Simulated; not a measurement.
**Two runs on C₂H₁₀B₂**

System: C₂H₁₀B₂.
Method of run A: RKS PBE0-D4/def2-SVP.

The geometry comes from this level: PBE0-D4/def2-SVP. Text and figures count atoms from 1; the logs count them from 0 in places.

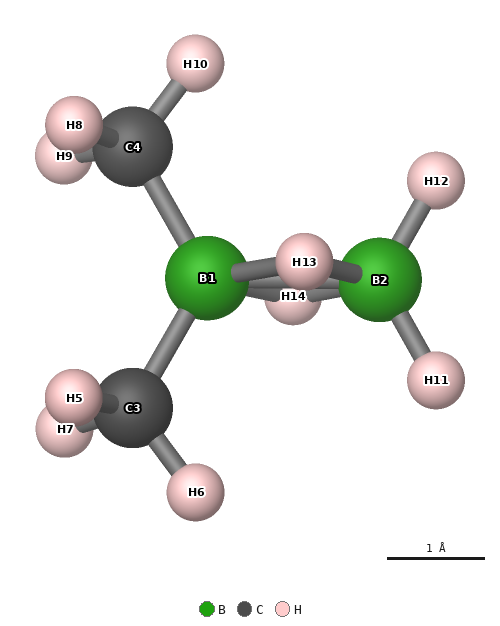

The structure as given in the input (ball-and-stick view, seen at a tilt; atoms are numbered from 1 in the order of the input). Bond lengths as drawn: B–B 1.79 Å, B–C 1.58 Å, B–H 1.21 to 1.37 Å and C–H 1.10 Å.

### Input, run A
```yaml
crystal:
  periodic: [false, false, false]
  atoms:
    - {symbol: B, position_ang: [0.042633, -0.037170, 0.030066]}
    - {symbol: B, position_ang: [-1.152693, 0.996098, -0.813390]}
    - {symbol: C, position_ang: [-0.233981, -0.484773, 1.521906]}
    - {symbol: C, position_ang: [1.355541, -0.484741, -0.730466]}
    - {symbol: H, position_ang: [-0.238175, -1.585413, 1.592379]}
    - {symbol: H, position_ang: [-1.181981, -0.112167, 1.935717]}
    - {symbol: H, position_ang: [0.584090, -0.141612, 2.177277]}
    - {symbol: H, position_ang: [1.416907, -1.585468, -0.763430]}
    - {symbol: H, position_ang: [2.247434, -0.147331, -0.176275]}
    - {symbol: H, position_ang: [1.430417, -0.107506, -1.760449]}
    - {symbol: H, position_ang: [-2.151505, 1.333858, -0.228438]}
    - {symbol: H, position_ang: [-0.936082, 1.334592, -1.950218]}
    - {symbol: H, position_ang: [-1.057873, -0.298016, -0.746990]}
    - {symbol: H, position_ang: [-0.124732, 1.319659, -0.087701]}
basis:
  gaussian: {orbitals: def2-SVP, initial_orbitals: start.molden}
hamiltonian: {xc: pbe0, dispersion: d4}
output: {orbitals: {seedname: orbitals}}
```

Command:
```bash
dft run in.yaml --threads 2 --pin off --events-out ev --progress --plain --max-ram 4352MiB
```

Hardware: 2 threads of Arm Neoverse V1, 23 GiB of memory available, shared host.

### Output (run A)
```
Functional definition: PBE0
  parameter a = 0.25
  parameter kappa = 0.804
  parameter beta = 0.06672455060314922
  exchange = (1 - a)*pbe_x(kappa = kappa, mu = beta*pi^2/3) + a*exact_x
  correlation = pbe_c(beta = beta)
1204 factors; their error is unknown
mean field evaluation 1: about -3414.2250 eV, gradient 1.4e2 eV
mean field evaluation 2: about -3470.0388 eV, gradient 1.1e2 eV
mean field evaluation 4: about -3580.9824 eV, gradient 1.5e1 eV
mean field evaluation 8: about -3582.5667 eV, gradient 4.0e-5 eV
mean field evaluation 16: about -3582.5667 eV, gradient 6.2e-2 eV
mean field -3582.56666060 eV, -131.6568964261 hartree, gradient 5.5e-5 eV, S^2 0.000000; 1 other end points of the search recorded, 0 dependent functions left out
reference -3582.56668866 eV, -131.6568974573 hartree; 16, 16 occupied and 90, 90 virtual orbitals, 1204 factors
Total energy: -3582.75334660 eV, -131.6637570103 hartree
```

The input of run B differs as follows (lines with − go, lines with + come):
```diff
-hamiltonian: {xc: pbe0, dispersion: d4}
+hamiltonian: {xc: pbe, dispersion: d4}
+scf: {omitted_lower_state_checks: [starts]}
```

What does this change do to the results?

The total energies belong to different models, so their difference says nothing on which is more stable or more accurate. The HOMO goes from −8.81 to −7.37 eV. The LUMO goes from −0.25 to −1.23 eV.

### Output (run B)
```
Functional definition: PBE
  parameter kappa = 0.804
  parameter beta = 0.06672455060314922
  exchange = pbe_x(kappa = kappa, mu = beta*pi^2/3)
  correlation = pbe_c(beta = beta)
these checks for a lower state are left out or cut short: starts
1204 factors; their error is unknown
mean field evaluation 1: about -3581.2531 eV, gradient 6.4e0 eV
mean field evaluation 2: about -3581.3753 eV, gradient 9.1e-2 eV
mean field evaluation 4: about -3581.3442 eV, gradient 9.2e-5 eV
mean field -3581.34420669 eV, -131.6119720736 hartree, gradient 6.2e-6 eV, S^2 0.000000; 0 other end points of the search recorded, 0 dependent functions left out
reference -3581.34424292 eV, -131.6119734051 hartree; 16, 16 occupied and 90, 90 virtual orbitals, 1204 factors
Total energy: -3581.56684480 eV, -131.6201538734 hartree
Checks for a lower state left out: starts
```

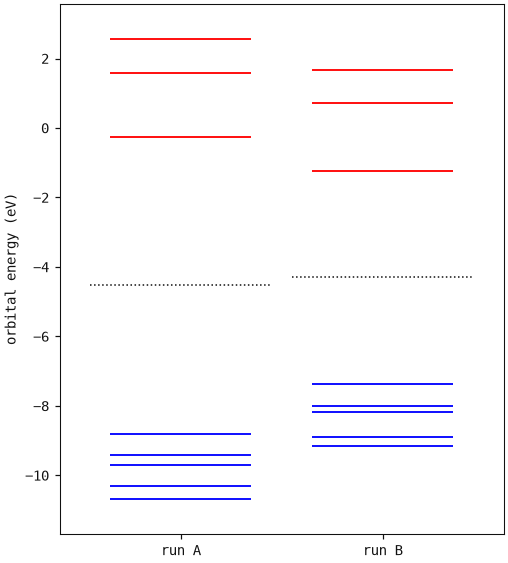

The five highest filled and three lowest empty orbital energies of the two runs; the dotted lines part filled from empty levels. The HOMO–LUMO gap is 8.56 eV in run A and 6.13 eV in run B.

### The two runs side by side

| quantity | run A | run B |
| --- | --- | --- |
| outcome | converged | converged |
| total energy (hartree) | −131.663757 | −131.620154 |
| HOMO (eV) | −8.81 | −7.37 |
| LUMO (eV) | −0.25 | −1.23 |
| basis functions | 106 | 106 |
| wall time (shared host) | 2.5 s | 1.4 s |
